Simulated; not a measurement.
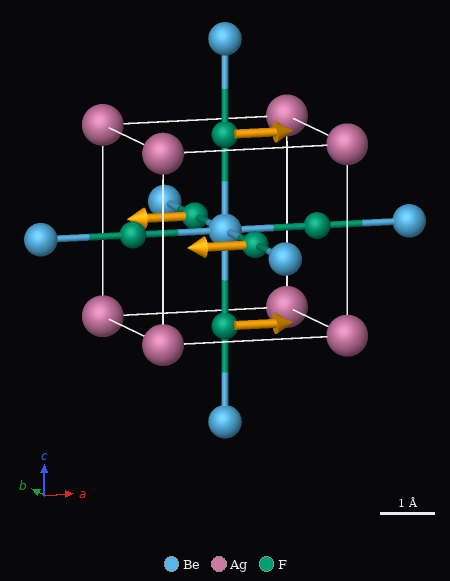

Phonons of crystalline BeAgF₃ (a generated structure), space group Pm-3m (No. 221), at the zone centre. The optical levels lie at 270i (×3), 168 (×3), 247 (×3), 410 (×3) cm⁻¹. One mode is drawn. The orange arrows are the displacements of the atoms (eigenvector over the root of the mass), of arbitrary overall length and sign. Style: ball-and-stick. Shown: the cell of the calculation, slightly off an axis. Only the shorter bonds are drawn.

Computed with DFT PBEsol, scalar-relativistic, plane waves, PAW. Set-up: plane-wave cutoff 420 eV; k-point mesh 8 × 8 × 8; occupations fixed; no spin polarisation.

Frequencies are those without the non-analytic (LO–TO) term.

**Which of these frequencies is the drawn mode's?**

The level at 247 cm⁻¹. This is the T₂u mode (triply degenerate; one member of the set is drawn), optical level 3 of 4, counted from below (1 lower level is imaginary, so the structure is unstable), silent by symmetry (neither infrared- nor Raman-active). The Be and Ag atoms stay at rest; all motion is along a; atoms of one kind move against one another, with no net shift of their sublattice.

Cost: the PBEsol phonon run behind this took 2.9 min of wall time on one thread (processor not recorded). The program was a development build.
